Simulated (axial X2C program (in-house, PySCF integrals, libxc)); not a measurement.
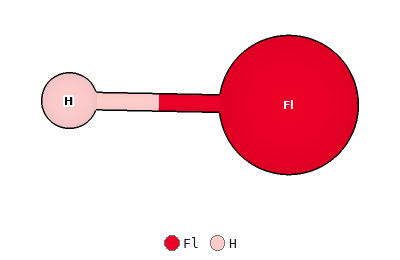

Fig. 1: The molecule at the reference distance of 2.315 Å.

**FlH: relativistic diatomic calculation**

FlH. The reference is closed-shell FlH⁻; the roots are the vertical energies to take an electron from it, which leaves states of FlH. The distance is the PBE0 minimum at charge −1. Computed at this level: EOM-IP-CCSD, two-component X2C with atomic mean-field Coulomb and Gaunt terms, Fl dyall-acv3z, H dyall-av3z (cores contracted) (axial X2C program (in-house, PySCF integrals, libxc)).

**Results in brief**

- outcome: converged
- HF energy of the reference FlH⁻: −49624.16915 hartree
- MP2 energy of the reference FlH⁻: −49624.65154 hartree
- CCSD energy of the reference FlH⁻ (with the MP2 share of the virtual spinors left out of the coupled-cluster step): −49624.62881 hartree
- CCSD(T) energy of the reference FlH⁻: −49624.64263 hartree
- T1 diagnostic (spinor form; for a closed shell √2 times the usual value): 0.015
- hardware: 1 thread of Arm Neoverse N1, 16 GiB of memory available, shared host
- wall time: 20 s
- peak memory: 1.1 GiB

**The input**
```
{"zs": [114, 1], "q": 0, "bas": ["dyall-acv3z", "dyall-av3z"], "r0": 1.75, "eom": "ip", "rq": -1, "thr": -2.0, "nmax": 95, "grid": [1, 0.96, 1.045, 0.92, 1.09, 1.15]}
```

The line is the task of a batch: nuclear charges, charge, bases, a first guess of the distance and further settings. This report covers the levels named above. The log is that of the reference distance 2.315 Å.

Launched within a batch (the task file carries these settings):
```bash
python <driver script> task.json out
```

**Log**
```
two-component X2C + atomic mean field  HF
basis functions 224  fitting functions 1109  grid points 5072
iter        total energy     max residual
   1     -49624.120515639     3.12e+00
   2     -49624.168476379     2.32e-02
   3     -49624.169028846     1.85e-03
   4     -49624.169112318     1.44e-03
   5     -49624.169137312     2.73e-04
   6     -49624.169149959     9.50e-05
   7     -49624.169153530     5.04e-05
   8     -49624.169154222     3.10e-05
   9     -49624.169154391     1.13e-05
  10     -49624.169154408     2.89e-06
  11     -49624.169154409     5.28e-07
converged
one-electron -66551.69056411  Coulomb 17701.70590085  exact exchange -733.65269892  xc functional 0.00000000  nuclear repulsion 26.05883458  atomic mean-field constant -66.59062681
correlated 16  virtual 230  natural virtual 94  E(MP2) -0.482380774  MP2 remainder -0.022378543
iter   CCSD correlation   residual
   1     -0.424554580   1.35e-01
   2     -0.436432632   4.44e-02
   3     -0.437346108   1.77e-02
   4     -0.437232160   5.33e-03
   5     -0.437275044   1.92e-03
   6     -0.437279880   5.60e-04
   7     -0.437278479   2.04e-04
   8     -0.437281259   7.36e-05
   9     -0.437279510   2.45e-05
  10     -0.437279907   6.59e-06
  11     -0.437279793   2.40e-06
  12     -0.437279834   7.76e-07
  13     -0.437279839   2.84e-07
(T) -0.013816444922971956  T1 0.0146  D1 0.0371  max T2 0.102
EOM-IP-CCSD roots
2*Omega      energy/Eh   energy/eV  one-particle weight
    1       0.04385108      1.1932      0.906
    1       0.14118176      3.8418      0.916
    1       0.31249343      8.5034      0.028
    1       0.33907791      9.2268      0.000
    3       0.30193632      8.2161      0.000
    3       0.34771321      9.4618      0.000
    3       0.36626131      9.9665      0.000
    5       0.37331509     10.1584      0.000
```

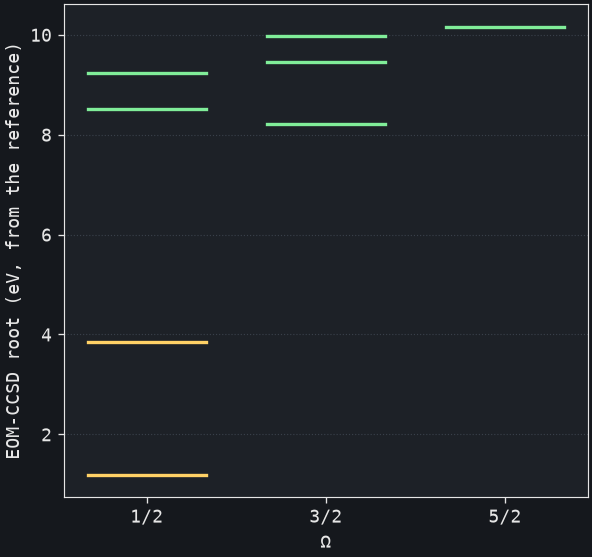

Fig. 2: EOM-CCSD roots by Ω at 2.31 Å; roots whose one-particle weight is under 0.8 have the second colour. The lowest has Ω = 1/2 and lies at 1.193 eV, with one-particle weight 0.91. 6 of the 8 roots are less well described at this level.
